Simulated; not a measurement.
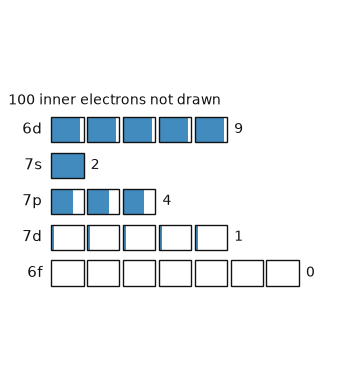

**Figure 1.** The outer shells as the input fills them: a box for each of the 2l + 1 orbitals, shaded by the share of the shell that is filled, with the electron count at the right.

Atomic calculation, with input and output: Lv

System: the neutral livermorium atom in the configuration [Rn] 5f14 6d9 7s2 7p4 7d1.
Method: scalar-relativistic Kohn-Sham, r2SCAN, spin-unpolarised, spherical densities, finite nucleus (the in-house radial solver).

Log:
```
1s      1   2.0000       -7798.72117554
2s      1   2.0000       -1619.38937560
2p      1   6.0000       -1182.85665776
3s      1   2.0000        -439.21908239
3p      1   6.0000        -323.16689953
3d      1  10.0000        -257.87883592
4s      1   2.0000        -128.69542608
4p      1   6.0000         -91.16393678
4d      1  10.0000         -66.27087273
4f      1  14.0000         -43.90338524
5s      1   2.0000         -35.15110663
5p      1   6.0000         -22.63463768
5d      1  10.0000         -13.41407533
5f      1  14.0000          -5.03834042
6s      1   2.0000          -7.44796183
6p      1   6.0000          -3.86771121
6d      1   9.0000          -1.28762270
7s      1   2.0000          -1.04819692
7p      1   4.0000          -0.35908980
7d      1   1.0000          -0.02260198
6f      1   0.0000           0.00026244
Etot -51650.8872263281
Ekin 70733.12528340513
Encl -139723.3772426044
Eh 18068.616856281435
Exc -729.2521234102744
err 1.0305547819038444e-05
it 11
```

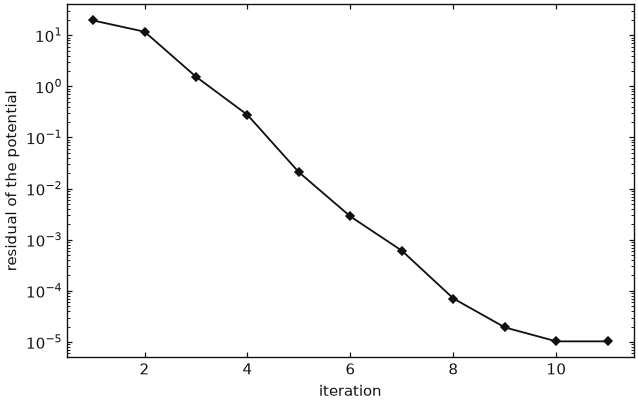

**Figure 2.** Convergence: residual of the potential against the iteration. The residual falls almost steadily, with no more than small rises or pauses. It goes from 19 to 1.0×10⁻⁵ in 11 steps.

Orbitals:

| orbital | occupation | energy (eV) | ⟨r⟩ (bohr) | outer maximum (bohr) |
| --- | --- | --- | --- | --- |
| 1s | 2 | −212214.0 | 0.009131 | 0.00474 |
| 2s | 2 | −44065.8 | 0.03841 | 0.0319 |
| 2p | 6 | −32187.2 | 0.03966 | 0.0303 |
| 3s | 2 | −11951.8 | 0.1008 | 0.0930 |
| 3p | 6 | −8793.8 | 0.1118 | 0.103 |
| 3d | 10 | −7017.2 | 0.1037 | 0.0857 |
| 4s | 2 | −3502.0 | 0.2150 | 0.207 |
| 4p | 6 | −2480.7 | 0.2444 | 0.234 |
| 4d | 10 | −1803.3 | 0.2529 | 0.238 |
| 4f | 14 | −1194.7 | 0.2393 | 0.200 |
| 5s | 2 | −956.510 | 0.4230 | 0.411 |
| 5p | 6 | −615.920 | 0.4932 | 0.475 |
| 5d | 10 | −365.016 | 0.5529 | 0.521 |
| 6s | 2 | −202.669 | 0.8431 | 0.802 |
| 5f | 14 | −137.100 | 0.6394 | 0.565 |
| 6p | 6 | −105.246 | 1.048 | 0.973 |
| 6d | 9 | −35.038 | 1.379 | 1.20 |
| 7s | 2 | −28.523 | 1.908 | 1.72 |
| 7p | 4 | −9.771 | 2.741 | 2.36 |
| 7d | 1 | −0.615 | 8.575 | 6.82 |

Slater integrals of the outer shells (hartree):

```tsv
integral	value
F0(7d,7d)	0.1059
F2(7d,7d)	0.0507
F4(7d,7d)	0.0319
F0(7d,7p)	0.1426
F2(7d,7p)	0.0370
G1(7d,7p)	0.0254
G3(7d,7p)	0.0157
F0(7d,7s)	0.1452
G2(7d,7s)	0.0046
F0(7d,6d)	0.1465
F2(7d,6d)	0.0143
F4(7d,6d)	0.0045
G0(7d,6d)	0.0018
G2(7d,6d)	0.0024
```

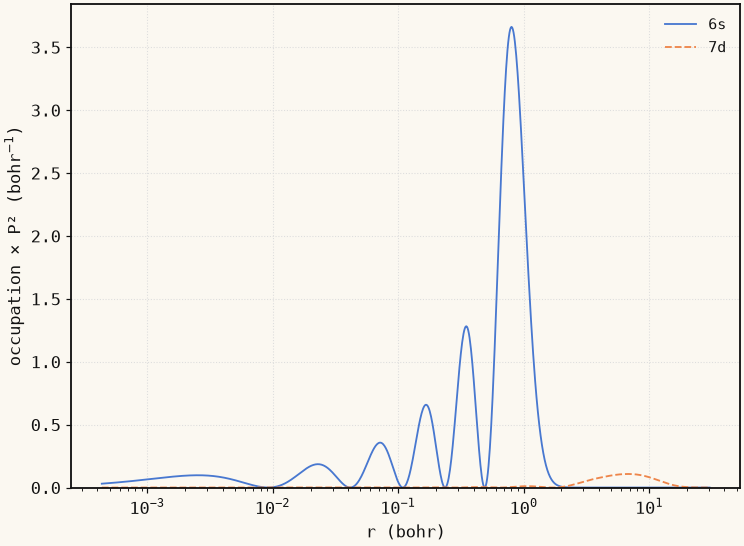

**Figure 3.** The radial probability densities P² of 7d and 6s, each times its occupation. 6s: outer maximum at 0.802 bohr, ⟨r⟩ = 0.843 bohr, 5 nodes, eigenvalue −202.7 eV; 7d: outer maximum at 6.82 bohr, ⟨r⟩ = 8.57 bohr, 4 nodes, eigenvalue −0.615 eV.

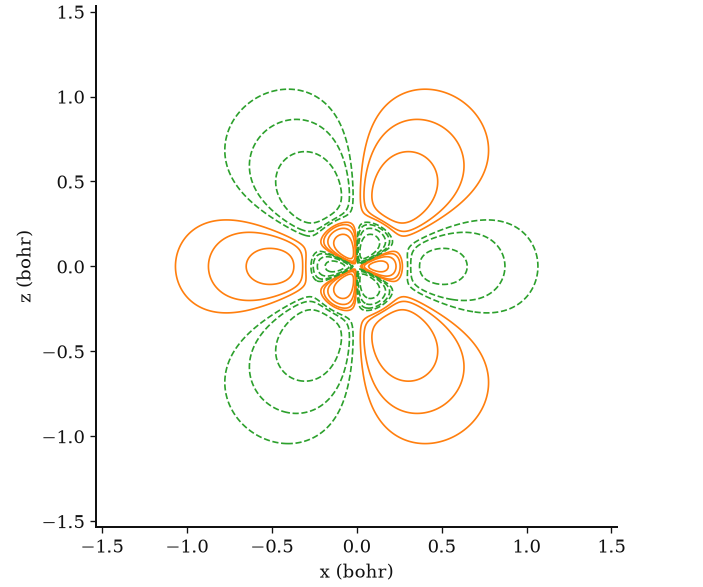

**Figure 4.** One occupied orbital is shown. In the xz plane through the nucleus, contours of ψ are drawn, solid for positive and dashed for negative values, each about twice the one before. The radial function comes from the spherical calculation and is multiplied by a real spherical harmonic; the overall sign is chosen so that the largest lobe of P(r) is positive; at the scalar-relativistic level it is the large component. It is 5f(xz²). It has the nodal plane yz and two cones about z and 1 radial node, at r = 0.284 bohr. The outermost maximum of P² lies at 0.565 bohr, ⟨r⟩ = 0.639 bohr, 90 % of the charge lies within 0.954 bohr, and the eigenvalue is −137.1 eV, with 14 electrons in the shell.

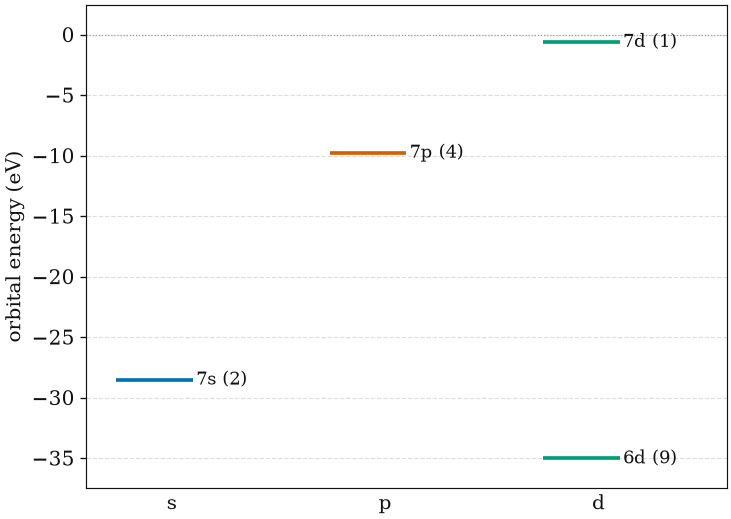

**Figure 5.** The outer levels are drawn by angular momentum (occupations in brackets). The highest occupied level is 7d at −0.615 eV. The highest 3 occupied levels, from the top down, are 7d (−0.615 eV), 7p (−9.77 eV), 7s (−28.5 eV). The open 6d shell lies under a filled one.

Input:
```
Z 116
configuration [Rn] 5f14 6d9 7s2 7p4 7d1 6f0
relativity scalar-relativistic
functional r2scan,r2scan
spin unpolarised
nucleus finite rms 6.1226 fm
c 137.035999084
```

Energies in input and log are in hartree, lengths in bohr (the nuclear radius in fm).

Launched within a batch (the task file carries these settings):
```bash
python <driver script> task.json out
```

Results in brief:

```
                       quantity                                                                 value
                        outcome                                                             converged
                   total energy                                                   −51650.8872 hartree
                 kinetic energy                                                    70733.1253 hartree
        electron–nucleus energy                                                  −139723.3772 hartree
                 Hartree energy                                                    18068.6169 hartree
    exchange–correlation energy                                                   −729.252123 hartree
radius at density 0.001 e/bohr³                                                             4.79 bohr
                 SCF iterations                                                                    11
                       hardware  1 thread of Arm Neoverse N1, 77 GiB of memory available, shared host
```

Run time: the run behind this took 0.25 s of wall time on one thread of Arm Neoverse N1. The machine was shared with other jobs.
